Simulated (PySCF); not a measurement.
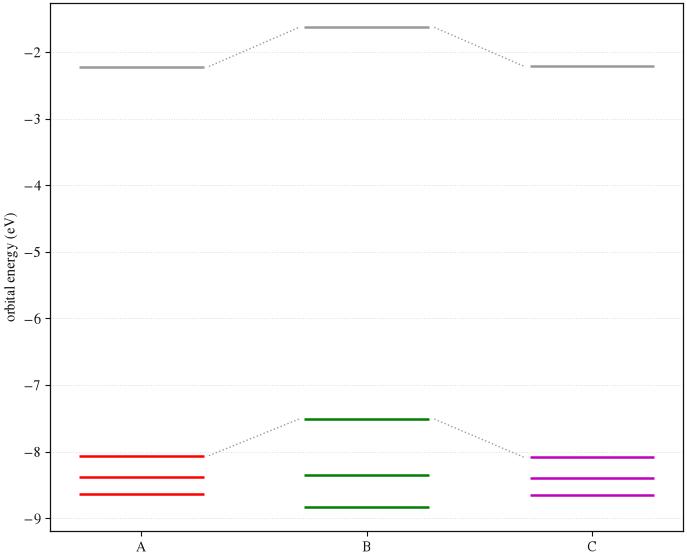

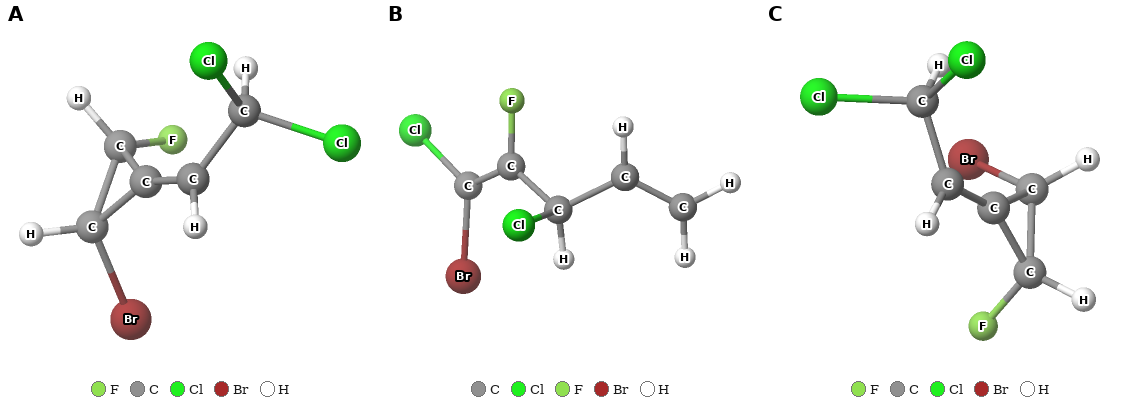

Related molecules: A is C₅H₄BrCl₂F, SMILES F[C@@H]1/C(=C\C(Cl)Cl)[C@@H]1Br; B is C₅H₄BrCl₂F, SMILES C=C[C@@H](Cl)/C(F)=C(/Cl)Br; C is C₅H₄BrCl₂F, SMILES F[C@@H]1/C(=C/C(Cl)Cl)[C@@H]1Br. Frontier orbital energies, PBE0/def2-SVPD with PySCF, at a GFN2-xTB geometry (no frequency check); drawn are at most three filled levels and, in grey, the LUMO with any level within 0.03 eV of it; dotted lines join the HOMOs and the LUMOs.

Q: What does the change do to the frontier levels?

A: From A to B the HOMO rises by 0.55 eV and the LUMO rises by 0.59 eV, so the separation goes from 5.84 to 5.88 eV. From A to C the HOMO hardly moves and the LUMO hardly moves, so the separation goes from 5.84 to 5.87 eV.

Caveats, for all or some of the runs: one conformer of a flexible molecule; spin-orbit coupling is left out, and with Br it can shift these levels and split any degenerate set; the tight-binding geometry is rougher than a DFT one and adds to the error.

Timing: 3 timed runs behind this (TDDFT PBE0/def2-SVPD; inputs of 13 atoms) took 72 to 83 s of wall time each, on one thread of Arm Neoverse V1 or Arm Neoverse V2. The hosts were shared with other jobs.
